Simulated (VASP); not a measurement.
Run report: C₂H₉NSi, geometry relaxation (part 3 of 4)

C₂H₉NSi (13 atoms in the cell); Kohn-Sham DFT of a periodic cell, PBE with D3(BJ), VASP PAW PBE potentials, recommended, no spin polarisation (VASP 6.6.1); cutoff 400 eV, 1×1×1 k-mesh, Gaussian smearing of 0.01 eV. 

Geometry of the input (Å; fractional positions):
```
14.9492  0.0000  0.0000
0.0000  15.4492  0.0000
0.0000  0.0000  15.9492
Si 0.5511  0.4544  0.5786
N  0.5090  0.5016  0.4893
C  0.5119  0.5939  0.4770
C  0.4381  0.4615  0.4420
H  0.6362  0.4983  0.5939
H  0.4950  0.4618  0.6543
H  0.5615  0.3628  0.5577
H  0.5685  0.6211  0.5107
H  0.4507  0.6257  0.4993
H  0.5194  0.6085  0.4102
H  0.4408  0.3916  0.4500
H  0.4459  0.4766  0.3753
H  0.3719  0.4842  0.4619
```

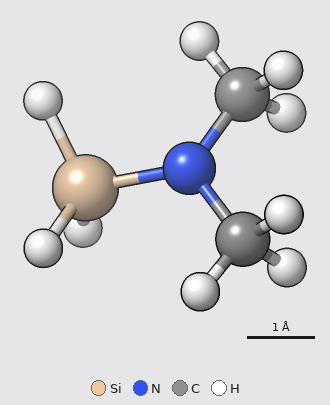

*The structure as given in the input (ball-and-stick view of the molecule without its box, seen at a tilt).*

Parts of OUTCAR, continued
```
 -----------------------------------------------------------------------------
  energy-cutoff  :      400.00
  volume of cell :     3683.52
      direct lattice vectors                 reciprocal lattice vectors
    14.949207839  0.000000000  0.000000000     0.066893177  0.000000000  0.000000000
     0.000000000 15.449207839  0.000000000     0.000000000  0.064728238  0.000000000
     0.000000000  0.000000000 15.949207839     0.000000000  0.000000000  0.062699039

 POSITION                                       TOTAL-FORCE (eV/Angst)
 -----------------------------------------------------------------------------------
      8.23877      7.02039      9.22756        -0.148964      0.210819     -0.466010
      7.60872      7.74938      7.80370         0.089678     -0.031369     -0.061433
      7.65205      9.17571      7.60769         0.020444     -0.080926      0.106369
      6.54994      7.12934      7.04913         0.049065     -0.018931      0.125754
      9.51099      7.69877      9.47153         0.523301      0.177724      0.238318
      7.40012      7.13453     10.43543        -0.265184      0.015501      0.456890
      8.39434      5.60515      8.89448         0.112722     -0.593295      0.027019
      8.49875      9.59536      8.14475         0.319624      0.267031      0.158861
      6.73693      9.66680      7.96289        -0.285295      0.265083      0.084078
      7.76421      9.40093      6.54262         0.052548      0.149350     -0.313072
      6.59026      6.05068      7.17659        -0.060567     -0.442783     -0.034937
      6.66524      7.36276      5.98622        -0.019598      0.014213     -0.350639
      5.55954      7.48005      7.36725        -0.387775      0.067584      0.028803
 -----------------------------------------------------------------------------------
    total drift:                                0.000804      0.000323     -0.000443

  FREE ENERGIE OF THE ION-ELECTRON SYSTEM (eV)
  ---------------------------------------------------
  free  energy   TOTEN  =       -64.4045475663 eV

  energy  without entropy=      -64.4045475663  energy(sigma->0) =      -64.40454757

--------------------------------------- Ionic step        2  -------------------------------------------

 number of electron      26.0000001 magnetization

------------------------ aborting loop because EDIFF is reached ----------------------------------------

 Edisp (eV)   -0.26309

 E8    (eV) :    -0.0796

  FORCE on cell =-STRESS in cart. coord.  units (eV):
  Direction    XX          YY          ZZ          XY          YZ          ZX
  --------------------------------------------------------------------------------------
  -------------------------------------------------------------------------------------
  Total      -1.08707    -0.21433    -1.42236     0.37350    -0.02701     0.76480
  in kB      -0.47283    -0.09323    -0.61866     0.16246    -0.01175     0.33265
  external pressure =       -0.39 kB  Pullay stress =        0.00 kB

 VOLUME and BASIS-vectors are now :
 -----------------------------------------------------------------------------
  energy-cutoff  :      400.00
  volume of cell :     3683.52
      direct lattice vectors                 reciprocal lattice vectors
    14.949207839  0.000000000  0.000000000     0.066893177  0.000000000  0.000000000
     0.000000000 15.449207839  0.000000000     0.000000000  0.064728238  0.000000000
     0.000000000  0.000000000 15.949207839     0.000000000  0.000000000  0.062699039

 POSITION                                       TOTAL-FORCE (eV/Angst)
 -----------------------------------------------------------------------------------
      8.23877      7.02039      9.22756         0.131824     -0.044475     -0.091361
      7.61305      7.74786      7.80074         0.048770     -0.038079      0.042547
      7.65303      9.17181      7.61283         0.102971      0.636413     -0.158077
      6.55231      7.12842      7.05520        -0.399453     -0.321878     -0.423657
      9.53623      7.70735      9.48302         0.067390     -0.051576      0.133803
      7.38732      7.13528     10.45747        -0.024055     -0.008010      0.075707
      8.39978      5.57653      8.89579         0.049547     -0.083227      0.125986
      8.51416      9.60824      8.15241        -0.159896     -0.018153     -0.109815
      6.72317      9.67959      7.96695         0.185885     -0.043319     -0.066363
      7.76674      9.40813      6.52752        -0.019156     -0.001448      0.316544
      6.58734      6.02932      7.17490        -0.054402      0.181846     -0.056414
      6.66430      7.36345      5.96930        -0.078137     -0.111798      0.290673
      5.54084      7.48331      7.36864         0.148712     -0.096296     -0.079573
 -----------------------------------------------------------------------------------
    total drift:                                0.000603     -0.000107     -0.000049

  FREE ENERGIE OF THE ION-ELECTRON SYSTEM (eV)
  ---------------------------------------------------
  free  energy   TOTEN  =       -64.4410117077 eV

  energy  without entropy=      -64.4410117077  energy(sigma->0) =      -64.44101171

--------------------------------------- Ionic step        3  -------------------------------------------

 number of electron      26.0000001 magnetization

------------------------ aborting loop because EDIFF is reached ----------------------------------------

 Edisp (eV)   -0.26335

 E8    (eV) :    -0.0796

  FORCE on cell =-STRESS in cart. coord.  units (eV):
  Direction    XX          YY          ZZ          XY          YZ          ZX
  --------------------------------------------------------------------------------------
  -------------------------------------------------------------------------------------
  Total      -0.67493     0.16057    -1.03714     0.37980     0.01296     0.69198
  in kB      -0.29357     0.06984    -0.45111     0.16520     0.00564     0.30098
  external pressure =       -0.22 kB  Pullay stress =        0.00 kB

 VOLUME and BASIS-vectors are now :
 -----------------------------------------------------------------------------
  energy-cutoff  :      400.00
  volume of cell :     3683.52
      direct lattice vectors                 reciprocal lattice vectors
    14.949207839  0.000000000  0.000000000     0.066893177  0.000000000  0.000000000
     0.000000000 15.449207839  0.000000000     0.000000000  0.064728238  0.000000000
     0.000000000  0.000000000 15.949207839     0.000000000  0.000000000  0.062699039

 POSITION                                       TOTAL-FORCE (eV/Angst)
 -----------------------------------------------------------------------------------
      8.23877      7.02039      9.22756         0.079510      0.003353     -0.162157
      7.61221      7.74816      7.80131         0.056761     -0.036833      0.022534
      7.65284      9.17257      7.61183         0.087360      0.500388     -0.108464
      6.55185      7.12860      7.05402        -0.314127     -0.264330     -0.320055
      9.53132      7.70568      9.48079         0.151735     -0.009427      0.153584
      7.38981      7.13514     10.45319        -0.068691     -0.003760      0.146607
      8.39872      5.58209      8.89553         0.061390     -0.177662      0.108171
      8.51117      9.60574      8.15092        -0.070447      0.036017     -0.060257
      6.72584      9.67711      7.96616         0.098292      0.014958     -0.038934
      7.76625      9.40673      6.53046        -0.005915      0.027038      0.200375
      6.58791      6.03347      7.17523        -0.056198      0.065114     -0.053332
      6.66448      7.36331      5.97259        -0.067840     -0.088874      0.172178
      5.54447      7.48267      7.36837         0.048170     -0.065981     -0.060250
 -----------------------------------------------------------------------------------
    total drift:                                0.000578     -0.000149     -0.000105

  FREE ENERGIE OF THE ION-ELECTRON SYSTEM (eV)
  ---------------------------------------------------
  free  energy   TOTEN  =       -64.4431814697 eV

  energy  without entropy=      -64.4431814697  energy(sigma->0) =      -64.44318147

[... ionic steps 4 to 13 ...]

--------------------------------------- Ionic step       14  -------------------------------------------

 number of electron      25.9999997 magnetization

------------------------ aborting loop because EDIFF is reached ----------------------------------------

 Edisp (eV)   -0.26073

 E8    (eV) :    -0.0789

  FORCE on cell =-STRESS in cart. coord.  units (eV):
  Direction    XX          YY          ZZ          XY          YZ          ZX
  --------------------------------------------------------------------------------------
  -------------------------------------------------------------------------------------
  Total      -1.33552    -1.23293    -1.46857     0.06623     0.03678     0.07972
  in kB      -0.58090    -0.53627    -0.63877     0.02881     0.01600     0.03468
  external pressure =       -0.59 kB  Pullay stress =        0.00 kB

 VOLUME and BASIS-vectors are now :
 -----------------------------------------------------------------------------
  energy-cutoff  :      400.00
  volume of cell :     3683.52
      direct lattice vectors                 reciprocal lattice vectors
    14.949207839  0.000000000  0.000000000     0.066893177  0.000000000  0.000000000
     0.000000000 15.449207839  0.000000000     0.000000000  0.064728238  0.000000000
     0.000000000  0.000000000 15.949207839     0.000000000  0.000000000  0.062699039

 POSITION                                       TOTAL-FORCE (eV/Angst)
 -----------------------------------------------------------------------------------
      8.23877      7.02039      9.22756        -0.003781      0.033561     -0.112320
      7.60191      7.75553      7.79444         0.045749     -0.041502      0.065604
      7.65499      9.19615      7.60936        -0.093259      0.024538     -0.001210
      6.53519      7.11669      7.04181        -0.075070      0.062887      0.009719
      9.54316      7.68134      9.52595         0.016571      0.003637      0.010882
      7.38897      7.13290     10.46328        -0.031928      0.015802      0.006260
      8.41440      5.56581      8.94324         0.003616     -0.019230      0.004689
      8.51153      9.62617      8.14772         0.014265     -0.020987      0.015817
      6.73441      9.70708      7.96548         0.054921     -0.014759     -0.020691
      7.77317      9.43835      6.53718         0.000533     -0.000321      0.014636
      6.57275      6.02484      7.16410         0.021707     -0.008421      0.019485
      6.64227      7.34023      5.96447        -0.002233     -0.006398      0.012340
      5.52590      7.46228      7.35382         0.048909     -0.028807     -0.025212
 -----------------------------------------------------------------------------------
    total drift:                                0.000414      0.000230     -0.000280

  FREE ENERGIE OF THE ION-ELECTRON SYSTEM (eV)
  ---------------------------------------------------
  free  energy   TOTEN  =       -64.4689623304 eV

  energy  without entropy=      -64.4689623304  energy(sigma->0) =      -64.46896233

--------------------------------------- Ionic step       15  -------------------------------------------

 number of electron      25.9999997 magnetization

------------------------ aborting loop because EDIFF is reached ----------------------------------------

 Edisp (eV)   -0.26074

 E8    (eV) :    -0.0789

  FORCE on cell =-STRESS in cart. coord.  units (eV):
  Direction    XX          YY          ZZ          XY          YZ          ZX
  --------------------------------------------------------------------------------------
  -------------------------------------------------------------------------------------
  Total      -1.29348    -1.26511    -1.43686     0.01779     0.02581     0.05258
  in kB      -0.56261    -0.55027    -0.62497     0.00774     0.01123     0.02287
  external pressure =       -0.58 kB  Pullay stress =        0.00 kB

 VOLUME and BASIS-vectors are now :
 -----------------------------------------------------------------------------
  energy-cutoff  :      400.00
  volume of cell :     3683.52
      direct lattice vectors                 reciprocal lattice vectors
    14.949207839  0.000000000  0.000000000     0.066893177  0.000000000  0.000000000
     0.000000000 15.449207839  0.000000000     0.000000000  0.064728238  0.000000000
     0.000000000  0.000000000 15.949207839     0.000000000  0.000000000  0.062699039

 POSITION                                       TOTAL-FORCE (eV/Angst)
 -----------------------------------------------------------------------------------
      8.23877      7.02039      9.22756         0.002844      0.026144     -0.097956
      7.60286      7.75494      7.79479         0.011994     -0.015508      0.033551
      7.65449      9.19635      7.60936        -0.034353     -0.002705      0.005525
      6.53472      7.11699      7.04185        -0.019514      0.026318      0.013375
      9.54315      7.68205      9.52493         0.015720      0.000922      0.013751
      7.38924      7.13255     10.46399        -0.028355      0.015224      0.001428
      8.41409      5.56591      8.94205         0.004617     -0.018466      0.008517
      8.51168      9.62715      8.14737        -0.001437     -0.028951      0.008988
      6.73502      9.70617      7.96504         0.019357      0.002296     -0.006268
      7.77308      9.43811      6.53746        -0.000846      0.000160      0.005504
      6.57214      6.02439      7.16336         0.020349      0.010864      0.020070
      6.64234      7.34032      5.96483        -0.001599     -0.001981      0.004735
      5.52707      7.46241      7.35367         0.011223     -0.014316     -0.011219
 -----------------------------------------------------------------------------------
    total drift:                                0.001004     -0.000085     -0.000289

  FREE ENERGIE OF THE ION-ELECTRON SYSTEM (eV)
  ---------------------------------------------------
  free  energy   TOTEN  =       -64.4690911955 eV

  energy  without entropy=      -64.4690911955  energy(sigma->0) =      -64.46909120

--------------------------------------- Ionic step       16  -------------------------------------------

 number of electron      25.9999998 magnetization

 Free energy of the ion-electron system (eV)
  ---------------------------------------------------
  ext. energy  EPLUGINS =         0.00000000
  ---------------------------------------------------
  free energy    TOTEN  =       -64.20861986 eV

  energy without entropy =      -64.20861986  energy(sigma->0) =      -64.20861986

 E-fermi :  -4.8809     XC(G=0):  -0.5029     alpha+bet : -0.2106

 val. band max:       -4.9860570142   @ k =   0.0000   0.0000   0.0000
 cond. band min:      -0.6086048711   @ k =   0.0000   0.0000   0.0000
 fundamental gap:      4.3774521432
 Fermi energy:        -4.8808544048

 k-point     1 :       0.0000    0.0000    0.0000
  band No.  band energies     occupation
      1     -22.2580      2.00000
      2     -17.3855      2.00000
      3     -15.3962      2.00000
      4     -12.9451      2.00000
      5     -11.0135      2.00000
      6     -10.8811      2.00000
      7     -10.7858      2.00000
      8      -9.3048      2.00000
      9      -8.8723      2.00000
     10      -8.3728      2.00000
     11      -7.9603      2.00000
     12      -7.9520      2.00000
     13      -4.9861      2.00000
     14      -0.6086      0.00000
     15      -0.1963      0.00000
     16       0.1261      0.00000
     17       0.2117      0.00000
     18       0.3295      0.00000
     19       0.3910      0.00000
     20       0.4597      0.00000

------------------------ aborting loop because EDIFF is reached ----------------------------------------

 Edisp (eV)   -0.26075

 E8    (eV) :    -0.0789

  FORCE on cell =-STRESS in cart. coord.  units (eV):
  Direction    XX          YY          ZZ          XY          YZ          ZX
  --------------------------------------------------------------------------------------
  -------------------------------------------------------------------------------------
  Total      -1.30660    -1.23799    -1.45985     0.05418     0.04800     0.04964
  in kB      -0.56831    -0.53848    -0.63497     0.02357     0.02088     0.02159
  external pressure =       -0.58 kB  Pullay stress =        0.00 kB

 VOLUME and BASIS-vectors are now :
 -----------------------------------------------------------------------------
  energy-cutoff  :      400.00
  volume of cell :     3683.52
      direct lattice vectors                 reciprocal lattice vectors
    14.949207839  0.000000000  0.000000000     0.066893177  0.000000000  0.000000000
     0.000000000 15.449207839  0.000000000     0.000000000  0.064728238  0.000000000
     0.000000000  0.000000000 15.949207839     0.000000000  0.000000000  0.062699039

 POSITION                                       TOTAL-FORCE (eV/Angst)
 -----------------------------------------------------------------------------------
      8.23877      7.02039      9.22756         0.008276      0.016927     -0.075508
      7.60226      7.75497      7.79581        -0.004195      0.000849      0.007788
      7.65362      9.19600      7.60959        -0.007517      0.009642      0.003351
      6.53445      7.11775      7.04237        -0.012911     -0.000597      0.000893
      9.54383      7.68126      9.52670         0.006079     -0.001021      0.008196
      7.38772      7.13360     10.46322        -0.023229      0.013063     -0.000678
      8.41465      5.56501      8.94380         0.001741     -0.007693      0.006476
      8.51144      9.62478      8.14815        -0.001978     -0.016514      0.006244
      6.73513      9.70733      7.96529         0.014882     -0.002453     -0.004823
      7.77315      9.43840      6.53737        -0.003229     -0.007544      0.020698
      6.57371      6.02537      7.16507         0.010757      0.006544      0.012588
      6.64219      7.34013      5.96461        -0.000081     -0.002466      0.021656
      5.52618      7.46166      7.35337         0.011405     -0.008736     -0.006884
 -----------------------------------------------------------------------------------
    total drift:                                0.001006     -0.000110     -0.000309

  FREE ENERGIE OF THE ION-ELECTRON SYSTEM (eV)
  ---------------------------------------------------
  free  energy   TOTEN  =       -64.4693705804 eV

  energy  without entropy=      -64.4693705804  energy(sigma->0) =      -64.46937058

 reached required accuracy - stopping structural energy minimisation
```

CONTCAR
```
SiH9C2N
   1.00000000000000
    14.9492078394999997    0.0000000000000000    0.0000000000000000
     0.0000000000000000   15.4492078394999997    0.0000000000000000
     0.0000000000000000    0.0000000000000000   15.9492078394999997
  Si              N               C               H
     1     1     2     9
Selective dynamics
Direct
     0.5511172045999970    0.4544175042999967    0.5785591112000006   F   F   F
     0.5085391211414432    0.5019656454795751    0.4887895435555712   T   T   T
     0.5119747249280809    0.5952408116098328    0.4771139304924066   T   T   T
     0.4371099792509940    0.4607196266277708    0.4415496172602735   T   T   T
     0.6384172546798060    0.4971943737979674    0.5973147308970075   T   T   T
     0.4941883399866165    0.4617456003077246    0.6560338909937289   T   T   T
     0.5628825485745262    0.3602134208998876    0.5607677101550755   T   T   T
     0.5693575540158089    0.6229951913808235    0.5108814193303699   T   T   T
     0.4505341641539304    0.6283381064703510    0.4994158855356531   T   T   T
     0.5199707718530638    0.6109308785365876    0.4098869542030671   T   T   T
     0.4397364840929691    0.3900118196795114    0.4492431778074253   T   T   T
     0.4443169855389983    0.4751137706759253    0.3739752115028878   T   T   T
     0.3696639261233428    0.4829798295599685    0.4610490705782648   T   T   T

  0.00000000E+00  0.00000000E+00  0.00000000E+00
  0.00000000E+00  0.00000000E+00  0.00000000E+00
  0.00000000E+00  0.00000000E+00  0.00000000E+00
  0.00000000E+00  0.00000000E+00  0.00000000E+00
  0.00000000E+00  0.00000000E+00  0.00000000E+00
  0.00000000E+00  0.00000000E+00  0.00000000E+00
  0.00000000E+00  0.00000000E+00  0.00000000E+00
  0.00000000E+00  0.00000000E+00  0.00000000E+00
  0.00000000E+00  0.00000000E+00  0.00000000E+00
  0.00000000E+00  0.00000000E+00  0.00000000E+00
  0.00000000E+00  0.00000000E+00  0.00000000E+00
  0.00000000E+00  0.00000000E+00  0.00000000E+00
  0.00000000E+00  0.00000000E+00  0.00000000E+00
```

The PBE+D3(BJ) relaxation behind this (13 atoms in its input) needed 42 min (wall time) on one MPI rank of Intel Xeon Platinum 8488C (Sapphire Rapids). The command was `mpirun -np 1 vasp_gam > vasp.out`. The host was shared with other jobs, which can slow a run.
